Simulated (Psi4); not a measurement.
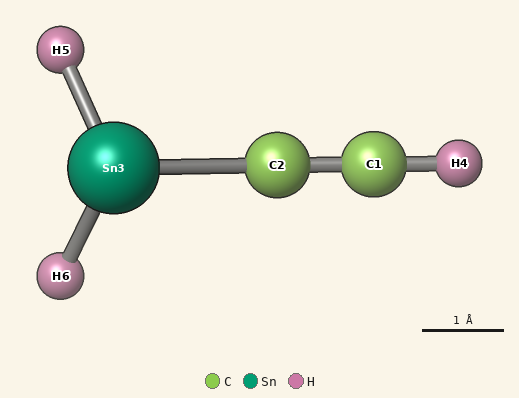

*The structure as given in the input (ball-and-stick view, seen on its broad side; atoms are numbered from 1 in the order of the input). Sticks mark near contacts.*

C2H3Sn: property calculation

System: C2H3Sn, multiplicity 2.
Method: HF/def2-SVPD, UHF (Psi4 1.11).

The geometry comes from this level: PBE0-D4/def2-TZVP.

## Input (c2h3sn.py)
```python
import psi4

psi4.set_memory(1600000000)
psi4.set_num_threads(1)
psi4.core.set_output_file('c2h3sn.out', False)

molecule = psi4.geometry("""
0 2
C     -0.393100    -1.830000    -0.172100
C     -0.048400    -0.680100    -0.027600
Sn     0.721100     1.225200     0.300000
H     -0.716000    -2.837100    -0.307900
H      0.813900     2.019800    -1.216100
H     -0.335600     2.038000     1.377700
""")

psi4.set_options({
    'basis': 'def2-SVPD',
    'reference': 'uhf',
    'scf_type': 'pk',
    'basis_guess': 'STO-3G',
})

result, w = psi4.energy("scf", molecule=molecule, return_wfn=True)
psi4.oeprop(w, "QUADRUPOLE", "MAYER_INDICES")
print(f'total energy {result:.8f} hartree = {result * 27.211386:.5f} eV')
```

Launched with:
```bash
python c2h3sn.py
```

## Log
```
//>>>>>>>>>>>>>>>>>>>>>>>>>>>>>>>>>>>//
  //      Guess SCF, STO-3G Basis      //
  //<<<<<<<<<<<<<<<<<<<<<<<<<<<<<<<<<<<//

   => Loading Basis Set <=

    Name: STO-3G
    Role: ORBITAL
    Keyword: BASIS

         ---------------------------------------------------------
                           SCF Castup computation
         ---------------------------------------------------------
                                   SCF
                              UHF Reference
                        1 Threads,   1525 MiB Core
         ---------------------------------------------------------

  ==> Geometry <==

    Molecular point group: c1
    Full point group: C1

    Geometry (in Angstrom), charge = 0, multiplicity = 2:

       Center              X                  Y                   Z               Mass
    ------------   -----------------  -----------------  -----------------  -----------------
         C           -0.943881316024    -2.633217191733    -0.399608332318    12.000000000000
         C           -0.599181316024    -1.483317191733    -0.255108332318    12.000000000000
         SN           0.170318683976     0.421982808267     0.072491667682   119.902201630000
         H           -1.266781316024    -3.640317191733    -0.535408332318     1.007825032230
         H            0.263118683976     1.216582808267    -1.443608332318     1.007825032230
         H           -0.886381316024     1.234782808267     1.150191667682     1.007825032230

  Running in c1 symmetry.

  Rotational constants: A =      3.15800  B =      0.09841  C =      0.09685 [cm^-1]
  Rotational constants: A =  94674.41875  B =   2950.37138  C =   2903.34662 [MHz]
  Nuclear repulsion =  185.664933599215829

  Charge       = 0
  Multiplicity = 2
  Electrons    = 65
  Nalpha       = 33
  Nbeta        = 32

  ==> Algorithm <==

  SCF Algorithm Type is PK.
  DIIS enabled.
  MOM disabled.
  Fractional occupation disabled.
  Guess Type is SAD.
  Energy threshold   = 1.00e-06
  Density threshold  = 1.00e-06
  Integral threshold = 1.00e-12

  ==> Primary Basis <==

  Basis Set: STO-3G
    Blend: STO-3G
    Number of shells: 20
    Number of basis functions: 40
    Number of Cartesian functions: 42
    Spherical Harmonics?: true
    Max angular momentum: 2

  ==> Integral Setup <==

  Using in-core PK algorithm.
   Calculation information:
      Number of atoms:                   6
      Number of AO shells:              20
      Number of primitives:             60
      Number of atomic orbitals:        42
      Number of basis functions:        40

      Integral cutoff                 1.00e-12
      Number of threads:                 1

  Performing in-core PK
  Using 673220 doubles for integral storage.
  We computed 19073 shell quartets total.
  Whereas there are 22155 unique shell quartets.

  ==> DiskJK: Disk-Based J/K Matrices <==

    J tasked:                  Yes
    K tasked:                  Yes
    wK tasked:                  No
    Memory [MiB]:             1144
    Schwarz Cutoff:          1E-12

  Minimum eigenvalue in the overlap matrix is 1.4057001695E-01.
  Reciprocal condition number of the overlap matrix is 6.9336690934E-02.
    Using symmetric orthogonalization.

  ==> Pre-Iterations <==

  SCF Guess: Superposition of Atomic Densities via on-the-fly atomic UHF (no occupation information).

   -------------------------
    Irrep   Nso     Nmo
   -------------------------
     A         40      40
   -------------------------
    Total      40      40
   -------------------------

  ==> Iterations <==

                        Total Energy        Delta E     RMS |[F,P]|

   @UHF iter SAD: -6035.40147580613848   -6.03540e+03   0.00000e+00
   @UHF iter   1: -6039.31920835606888   -3.91773e+00   1.41902e-02 DIIS/ADIIS
   @UHF iter   2: -6039.67227624224324   -3.53068e-01   5.55170e-03 DIIS/ADIIS
   @UHF iter   3: -6039.73203810552877   -5.97619e-02   1.68473e-03 DIIS/ADIIS
   @UHF iter   4: -6039.74072193490883   -8.68383e-03   1.10551e-03 DIIS/ADIIS
   @UHF iter   5: -6039.74285358270117   -2.13165e-03   3.40562e-04 DIIS/ADIIS
   @UHF iter   6: -6039.74332161872280   -4.68036e-04   1.71536e-04 DIIS/ADIIS
   @UHF iter   7: -6039.74351354176633   -1.91923e-04   1.49224e-04 DIIS/ADIIS
   @UHF iter   8: -6039.74370360902049   -1.90067e-04   1.45025e-04 DIIS/ADIIS
   @UHF iter   9: -6039.74383550388120   -1.31895e-04   1.44472e-04 DIIS/ADIIS
   @UHF iter  10: -6039.74439415931829   -5.58655e-04   1.37616e-04 DIIS/ADIIS
   @UHF iter  11: -6039.74444497579680   -5.08165e-05   2.64944e-04 DIIS/ADIIS
   @UHF iter  12: -6039.74467910964995   -2.34134e-04   1.28746e-04 DIIS/ADIIS
   @UHF iter  13: -6039.74521578474832   -5.36675e-04   9.29542e-05 DIIS
   @UHF iter  14: -6039.74553802898754   -3.22244e-04   2.02415e-05 DIIS
   @UHF iter  15: -6039.74554078374331   -2.75476e-06   1.59548e-05 DIIS
   @UHF iter  16: -6039.74554733682089   -6.55308e-06   3.97513e-06 DIIS
   @UHF iter  17: -6039.74554764613731   -3.09316e-07   1.97812e-06 DIIS
   @UHF iter  18: -6039.74554774223452   -9.60972e-08   3.90691e-07 DIIS
  Energy and wave function converged.

  ==> Post-Iterations <==

   @Spin Contamination Metric:   2.323197905E-01
   @S^2 Expected:                7.500000000E-01
   @S^2 Observed:                9.823197905E-01
   @S   Expected:                5.000000000E-01
   @S   Observed:                5.000000000E-01

    Orbital Energies [Eh]
    ---------------------

    Alpha Occupied:

       1A   -1029.872434     2A   -153.504429     3A   -145.334599
       4A   -145.333577     5A   -145.333438     6A    -29.581156
       7A    -26.564793     8A    -26.562769     9A    -26.562226
      10A    -18.165519    11A    -18.165268    12A    -18.164965
      13A    -18.163678    14A    -18.163668    15A    -10.951174
      16A    -10.897335    17A     -4.792945    18A     -3.549294
      19A     -3.543926    20A     -3.542372    21A     -0.916412
      22A     -0.872031    23A     -0.869131    24A     -0.866391
      25A     -0.863403    26A     -0.863116    27A     -0.643357
      28A     -0.556666    29A     -0.394513    30A     -0.387215
      31A     -0.331083    32A     -0.315743    33A     -0.221011

    Alpha Virtual:

      34A      0.378921    35A      0.390182    36A      0.440210
      37A      0.507876    38A      0.542745    39A      0.664460
      40A      1.427180

    Beta Occupied:

       1A   -1029.871183     2A   -153.503337     3A   -145.333071
       4A   -145.332968     5A   -145.332706     6A    -29.578852
       7A    -26.561757     8A    -26.561356     9A    -26.560708
      10A    -18.164195    11A    -18.163951    12A    -18.163920
      13A    -18.163319    14A    -18.163300    15A    -10.930089
      16A    -10.918243    17A     -4.786568    18A     -3.540812
      19A     -3.539672    20A     -3.536330    21A     -0.912859
      22A     -0.867842    23A     -0.867015    24A     -0.861082
      25A     -0.859832    26A     -0.859784    27A     -0.637469
      28A     -0.526923    29A     -0.407435    30A     -0.383926
      31A     -0.316814    32A     -0.306607

    Beta Virtual:

      33A      0.171385    34A      0.404471    35A      0.419139
      36A      0.443505    37A      0.510058    38A      0.554721
      39A      0.690668    40A      1.425733

    Final Occupation by Irrep:
              A
    DOCC [    32 ]
    SOCC [     1 ]
    NA   [    33 ]
    NB   [    32 ]

  @UHF Final Energy: -6039.74554774223452

   => Energetics <=

    Nuclear Repulsion Energy =            185.6649335992158285
    One-Electron Energy =               -8721.4573471968578815
    Two-Electron Energy =                2496.0468658554086687
    Total Energy =                      -6039.7455477422336116

  UHF NO Occupations:
  HONO-2 :   31  A 1.9491885
  HONO-1 :   32  A 1.9394367
  HONO-0 :   33  A 1.0000000
  LUNO+0 :   34  A 0.0605633
  LUNO+1 :   35  A 0.0508115
  LUNO+2 :   36  A 0.0040715
  LUNO+3 :   37  A 0.0021462

Computation Completed

  //>>>>>>>>>>>>>>>>>>>>>>>>>>>>>>>>>>>//
  //                SCF                //
  //<<<<<<<<<<<<<<<<<<<<<<<<<<<<<<<<<<<//

   => Loading Basis Set <=

    Name: DEF2-SVPD
    Role: ORBITAL
    Keyword: BASIS

    !!!  WARNING: ECP capability is in beta. Please check occupations closely.  !!!

         ---------------------------------------------------------
                                   SCF
                              UHF Reference
                        1 Threads,   1525 MiB Core
         ---------------------------------------------------------

  ==> Geometry <==

    Molecular point group: c1
    Full point group: C1

    Geometry (in Angstrom), charge = 0, multiplicity = 2:

       Center              X                  Y                   Z               Mass
    ------------   -----------------  -----------------  -----------------  -----------------
         C           -0.943881316024    -2.633217191733    -0.399608332318    12.000000000000
         C           -0.599181316024    -1.483317191733    -0.255108332318    12.000000000000
         SN           0.170318683976     0.421982808267     0.072491667682   119.902201630000
         H           -1.266781316024    -3.640317191733    -0.535408332318     1.007825032230
         H            0.263118683976     1.216582808267    -1.443608332318     1.007825032230
         H           -0.886381316024     1.234782808267     1.150191667682     1.007825032230

  Running in c1 symmetry.

  Rotational constants: A =      3.15800  B =      0.09841  C =      0.09685 [cm^-1]
  Rotational constants: A =  94674.41875  B =   2950.37138  C =   2903.34662 [MHz]
  Nuclear repulsion =   95.194076420151447

  Charge       = 0
  Multiplicity = 2
  Electrons    = 37
  Nalpha       = 19
  Nbeta        = 18

  ==> Algorithm <==

  SCF Algorithm Type is PK.
  DIIS enabled.
  MOM disabled.
  Fractional occupation disabled.
  Guess Type is SAD.
  Energy threshold   = 1.00e-06
  Density threshold  = 1.00e-06
  Integral threshold = 1.00e-12

  ==> Primary Basis <==

  Basis Set: DEF2-SVPD
    Blend: DEF2-SVPD
    Number of shells: 40
    Number of basis functions: 96
    Number of Cartesian functions: 103
    Spherical Harmonics?: true
    Max angular momentum: 2

  Core potential: DEF2-SVPD
    Number of shells: 4
    Number of ECP primitives: 18
    Number of ECP core electrons: 28
    Max angular momentum: 3

  Computing basis projection from STO-3G to DEF2-SVPD
```

## Outcome

```csv
quantity,value
outcome,refused by the program
hardware,"1 thread of AMD EPYC (Zen 5), 16 GiB of memory available, shared host"
```

## What went wrong

Settings chosen away from the usual ones: basis_guess set to STO-3G. The program refused the input: “psi4.driver.p4util.exceptions.ValidationError: Projecting from basis (STO-3G) with (0) ECP electrons to basis (DEF2-SVPD) with (28) ECP electrons will be a disaster. Select a compatible cast-up basis with `set guess_basis YOUR_BASIS_HERE`.”

Run time: the Psi4 run behind this (6 atoms in its input) lasted 1 s of wall time on one thread of AMD EPYC 9R45 (Zen 5). The machine was shared with other jobs, which can slow a run.
